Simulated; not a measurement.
# Short-range order in Na₂CaMg₂TiAl₄FeSi₁₆O₄₅ glass

A Na₂CaMg₂TiAl₄FeSi₁₆O₄₅ glass at 2.70 g/cm³. 72 atoms were held at 3000 K as a melt, then quenched to 300 K at 20 K/ps, with Guillot and Sator's pair potential (2007) with the boron terms of Wang and co-workers (2018). After that the atoms were relaxed with PBE in the fixed cell. At this density PBE finds a pressure of 1.5 GPa: the cell would rather grow. g(r) compares the number of pairs at each distance with that of a uniform spread of atoms, here smoothed by 0.05 Å. Other pairs aren't drawn.

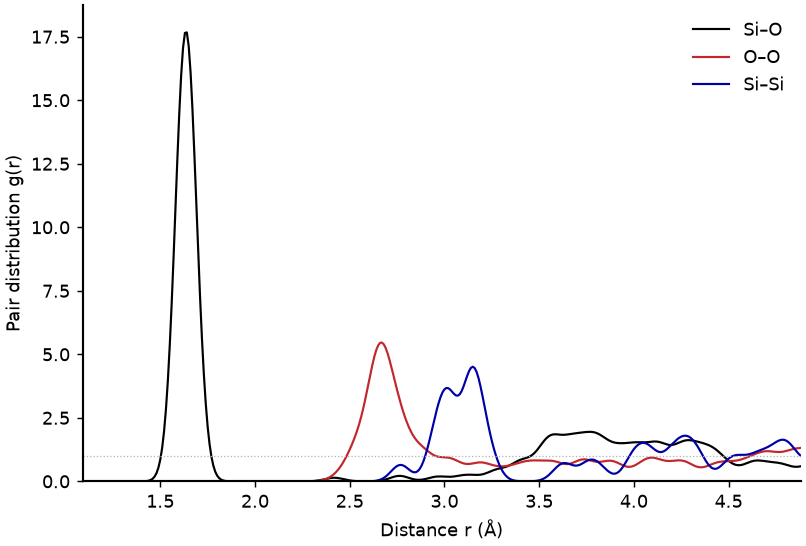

The Si–O bonds average 1.64 Å, with a spread of 0.02 Å, and no Si–O pair lies between 1.70 and 2.42 Å, so neighbours can be counted without a choice of cutoff: every Si atom has four. The first O–O peak is at 2.67 Å, 1.63 times the bond length; in a regular tetrahedron the edge is 1.63 times the distance from the centre to a corner. The curves end at 4.9 Å, half the width of the periodic box.

Values given without a source come from calculations.

Run time: 3.3 min on 4 threads of Arm Neoverse V1, shared host (relaxation of atoms, PBE, spin-polarised, Na2CaMg2TiAl4FeSi16O45, 72 atoms, k-mesh 1×1×1, cutoff 420 eV).
